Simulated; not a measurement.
# Band structure of 2H-MoTe₂ 3 layers, 2H (AA') in an electric field

2H-MoTe₂ 3 layers, 2H (AA'), with a = 3.499 Å in the plane. Computed with PBE (a plane-wave cutoff of 420 eV and 18 × 18 × 1 k-points). The field stands at right angles to the layer. Each panel has its zero at its own valence-band top.

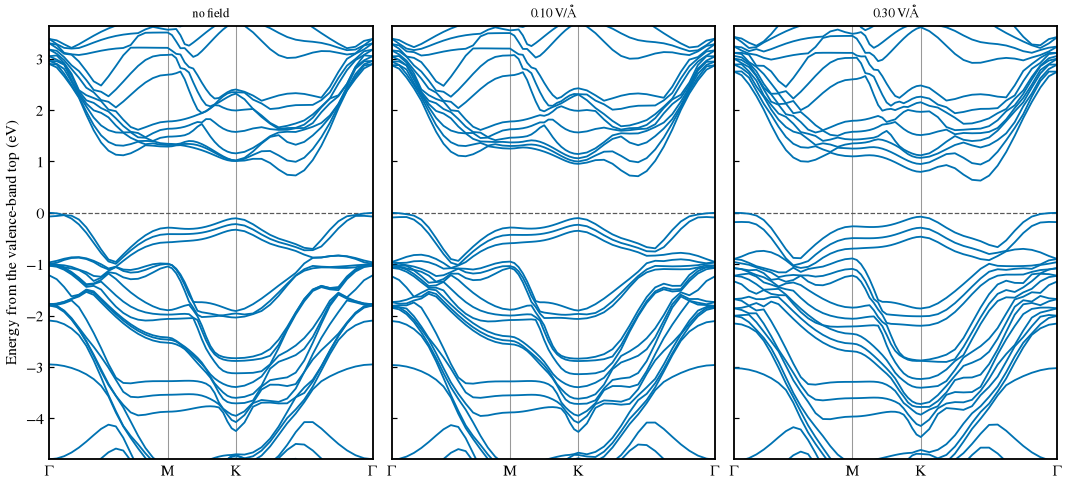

| field | gap on the path (eV) | smallest vertical gap (eV) | valence top | conduction bottom |
| --- | --- | --- | --- | --- |
| no field | 0.73 | 1.11 | Γ | between K and Γ (about 44 % of the way from K) |
| 0.10 V/Å | 0.71 | 1.06 | Γ | between K and Γ (about 44 % of the way from K) |
| 0.30 V/Å | 0.63 | 0.87 | Γ | between K and Γ (about 44 % of the way from K) |

The gap on this path is largest with no field, 0.73 eV, and smallest with 0.30 V/Å, 0.63 eV. Spin–orbit coupling is left out.

Measured cost of the runs behind these results (PBE-D3(BJ), Te2Mo, 9 atoms, k-mesh 18×18×1, cutoff 420 eV), all on 4 threads of Intel Xeon at 2.50GHz (Skylake/Cascade Lake), shared host:

| run | runs | wall time |
| --- | --- | --- |
| SCF, bands and DOS | 1 | 2.1 min |
| SCF and bands | 2 | 2.2 to 2.3 min each |
